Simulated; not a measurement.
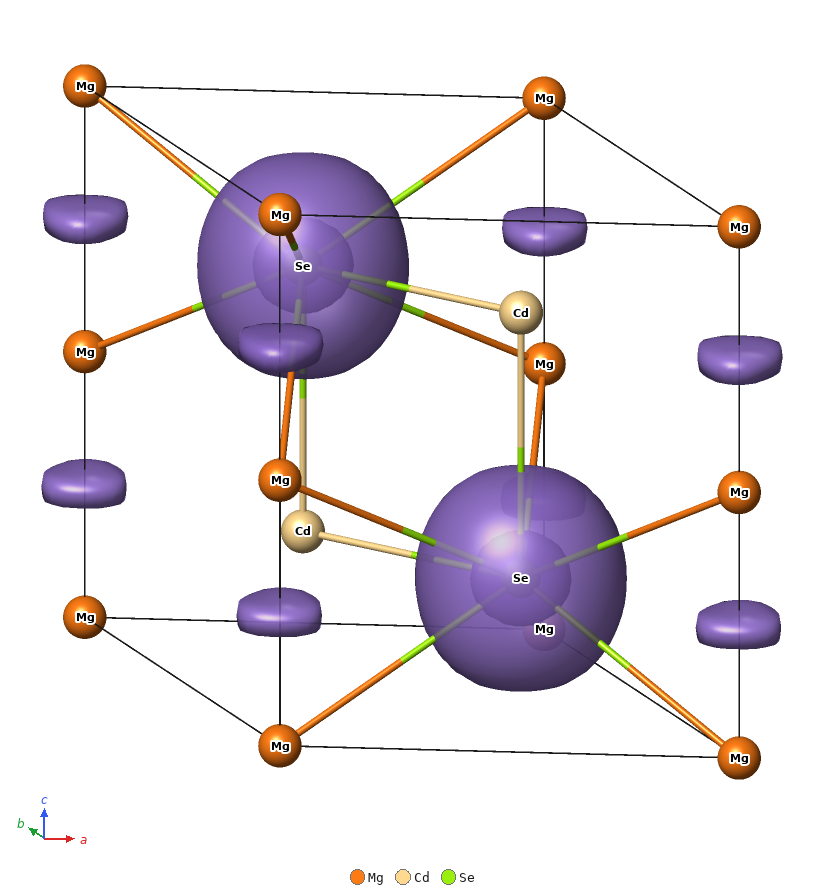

Figure 1: MgCdSe. Isosurface of the ELF at 0.65 (purple), seen slightly off an axis. Only the valence region is drawn (cores and ρ < 0.01 e/Å³ removed). Sticks mark near contacts.

Space group P6₃/mmc; a structure generated by program, which may or may not match a known phase.

Level of theory: DFT PBE, scalar-relativistic, plane waves, PAW.

Core electrons are frozen (PAW), and the valence fields are smoothed inside the atomic spheres.

```
Mg Cd Se
1.0
     5.07623    0.00000    0.00000
    -2.53812    4.39615    0.00000
     0.00000    0.00000    6.14858
Mg Cd Se
2 2 2
Cartesian
  0.0000 0.0000 0.0000
  0.0000 0.0000 3.0743
  2.5381 1.4654 4.6114
  0.0000 2.9308 1.5371
  2.5381 1.4654 1.5371
  0.0000 2.9308 4.6114
```

Question: Identify the bonds, lone pairs and shells in this picture.

Answer: The surface consists of two regions wrapped around Se (the valence shell of each) and two pockets between the atoms, centred on no nucleus (multi-centre or interstitial), counted in one cell of 6 atoms. Any copies at cell faces, edges or corners count once.

Values along some short contacts:
Cd–Se (2.93 Å): the ELF is about 0.30 at the midpoint and 0.15 at its lowest between the atoms. Mg–Se (3.31 Å): the ELF is about 0.30 at the midpoint; no shared electron pair shows on this line.

Timing: the PBE cell relaxation behind this (6 atoms in its input) took 3.1 min of wall time on one thread of Arm Neoverse V1, with a peak memory of 0.67 GiB. The command was `dft run input.yaml --threads 1 --pin off --max-ram 2560MiB --backend cpu --events-out ev --progress --plain --runs-dir out`. The host was shared with other jobs. The program was a development build.
